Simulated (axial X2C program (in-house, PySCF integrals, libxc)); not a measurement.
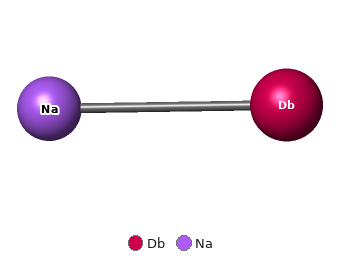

The molecule at the reference distance of 3.153 Å.

**Run report: DbNa, relativistic diatomic calculation**

- system: DbNa, single determinant with Ω = 0.
- method: PBE0, two-component X2C with atomic mean-field Coulomb and Gaunt terms, Db dyall-cv3z, Na dyall-cv3z (cores contracted) (axial X2C program (in-house, PySCF integrals, libxc))

**What the run reported**

- outcome: not converged in a step after the SCF shown
- hardware: 1 thread of Arm Neoverse V2, 24 GiB of memory available, shared host
- wall time: 11 s
- peak memory: 0.69 GiB

**What went wrong**

The SCF whose log is shown converged, but a later step did not. The run therefore gave no full result.

**Input file**
```
{"zs": [105, 11], "q": 0, "bas": ["dyall-cv3z", "dyall-cv3z"], "levels": ["PBE0", "HF", "BHandHLYP"], "cc": true, "r0": 3.04, "thr": -1.0, "nmax": 90, "npts": 10, "nst": 2, "ntry": 6}
```

The line is the task of a batch: nuclear charges, charge, bases, the levels to run, a first guess of the distance and further settings. This report covers PBE0 with spin-orbit coupling. The log is that of the reference distance 3.153 Å, started from orbitals converged before.

Launched within a batch (the task file carries these settings):
```bash
python <driver script> task.json out
```

**Log**
```
two-component X2C + atomic mean field  PBE0
basis functions 294  fitting functions 1278  grid points 5089
iter        total energy     max residual
   1     -39805.548629826     2.90e-05
   2     -39805.548629831     5.19e-05
   3     -39805.548629891     1.23e-05
   4     -39805.548629899     1.56e-05
converged
one-electron -54081.46583912  Coulomb 14776.41476494  exact exchange -158.11917028  xc functional -486.97324403  nuclear repulsion 193.84702779  atomic mean-field constant -49.25216920
```

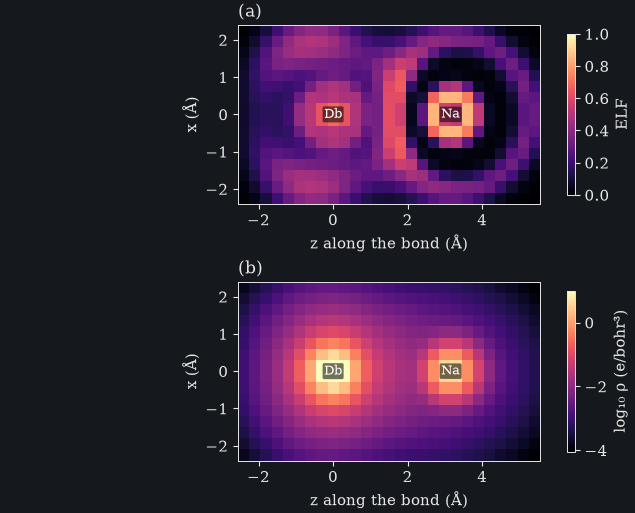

(a) electron localisation function; (b) electron density on a logarithmic scale, in a plane that holds the axis, at 3.15 Å, on points 0.3 Å apart (one half computed, the other mirrored); the structure near the nuclei is finer than these points.

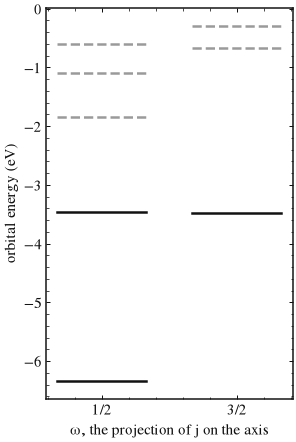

Orbital energies near the frontier at 3.15 Å, filled (solid) and empty (dashed); the Kramers partners at −ω are degenerate and not drawn. The highest filled spinor (1/2; 62 % Db d, 17 % Na s) lies at −3.47 eV, the lowest empty one (1/2; 34 % Db d, 32 % Na s) at −1.85 eV.
